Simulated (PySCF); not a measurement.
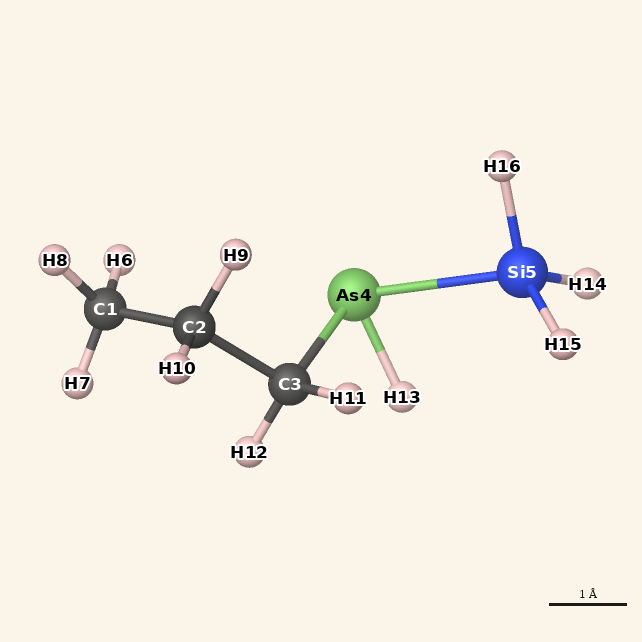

Orthographic view with a scale bar. Geometry: a frame of a GFN2-xTB molecular-dynamics simulation, not a minimum.

Give an XYZ file in the frame of the picture: x to the right, y up, z towards the viewer, origin at the mean of the atomic positions.

```xyz
16
C3H11AsSi
C   -2.54   0.17  -0.05
C   -1.37  -0.06   0.77
C   -0.12  -0.81   0.06
As   0.73   0.36  -1.26
Si   2.93   0.65  -0.33
H   -2.35   0.81  -0.85
H   -2.90  -0.80  -0.26
H   -3.20   0.81   0.59
H   -0.83   0.88   1.22
H   -1.60  -0.61   1.77
H    0.65  -1.00   0.80
H   -0.65  -1.70  -0.36
H    1.35  -0.98  -1.50
H    3.78   0.51  -1.50
H    3.46  -0.29   0.75
H    2.66   2.04   0.15
```

Time and hardware: the PBE0/pcSseg-1 NMR shielding run behind this (16 atoms in its input) needed 55 s of wall time on one thread (processor not recorded).
